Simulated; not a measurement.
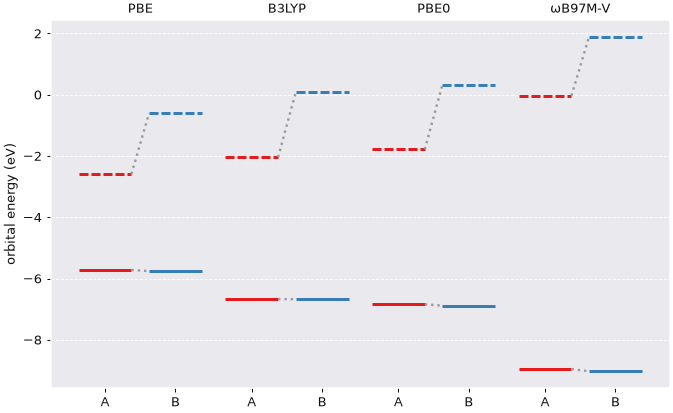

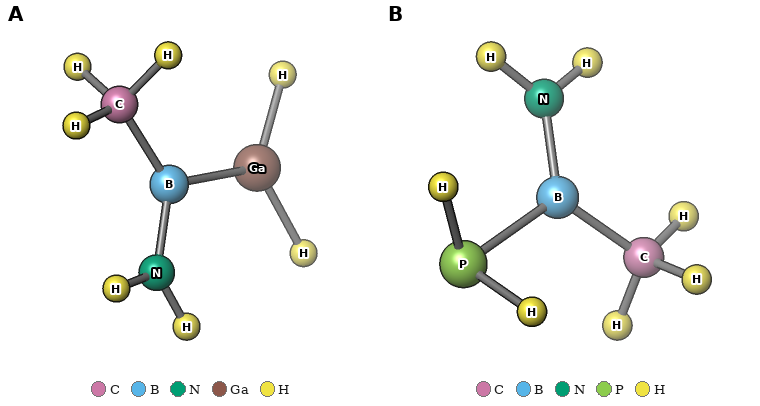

One change: A, CH₇BGaN (SMILES C[B](N)[GaH2]), becomes B, CH₇BNP (SMILES CB(N)P). GaH₂ on B is replaced by PH₂. HOMO (solid) and LUMO (dashed) computed in def2-TZVPP at PBE0-D4/def2-TZVP geometries, both minima by their frequencies, gas phase. Empty levels above zero depend strongly on the basis.

Q: What does the change do to HOMO and LUMO?

A: PBE: the HOMO falls by 0.03 eV, the LUMO rises by 1.98 eV, and the separation goes from 3.14 to 5.15 eV. B3LYP: the HOMO hardly moves, the LUMO rises by 2.12 eV, and the separation goes from 4.64 to 6.76 eV. PBE0: the HOMO falls by 0.04 eV, the LUMO rises by 2.11 eV, and the separation goes from 5.06 to 7.21 eV. ωB97M-V: the HOMO falls by 0.07 eV, the LUMO rises by 1.92 eV, and the separation goes from 8.93 to 10.92 eV.

Q: Do the functionals agree on the effect?

A: They agree on the direction for both levels; the HOMO shift lies between −0.07 and 0.00 eV and the LUMO shift between 1.92 and 2.12 eV, while the separations themselves differ by up to 5.8 eV between functionals.
